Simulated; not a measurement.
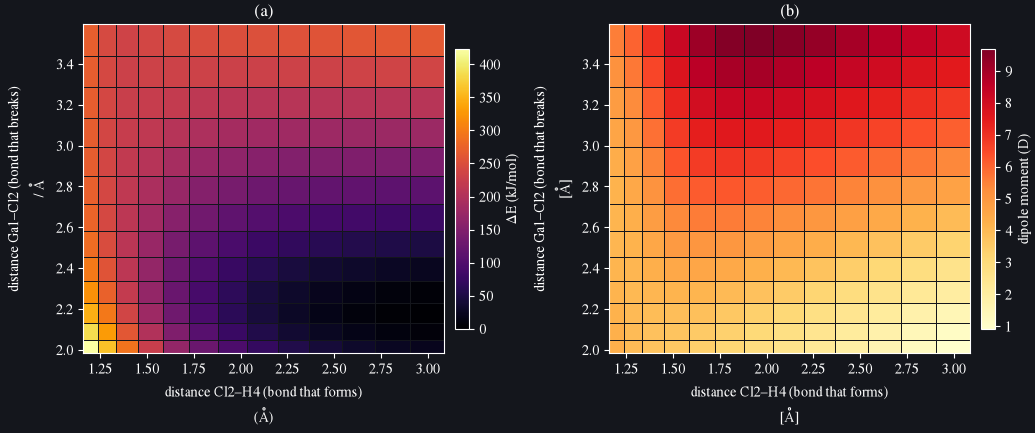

The reacting system CH4ClGaO (fragments CH₄ClGaO where the first distance is long, CH₃GaO + ClH where the second is long). First axis: distance Cl2–H4 (bond that forms). Second axis: distance Ga1–Cl2 (bond that breaks). Relaxed at each point: all other coordinates. The grid has 13 × 13 points. Points are written as (first, second). All energies are given in kJ/mol relative to the lowest grid point. The reference is spin-restricted, so regions where a bond is pulled apart into radicals lie too high. Method: RKS PBE-D4/def2-SVP.

Panel (a) is the energy; panel (b) is the computed dipole moment, in D.

In the figure: one coloured cell a grid point.

How does the dipole moment vary over the map, and what is it at the lowest grid point?

Leaving out the highest fifth of the energies, it runs from 0.9 D at (2.997 Å, 2.016 Å) to 9.0 D at (1.954 Å, 3.361 Å). At the lowest grid point, (2.997 Å, 2.176 Å), it is 1.5 D. That point lies on the edge of the scan.

Run time: the run behind this (8 atoms in its input) took 18 min of wall time on one thread of Intel Xeon 6975P-C (Granite Rapids). The host was shared, so the time is rough. The program was a development build.
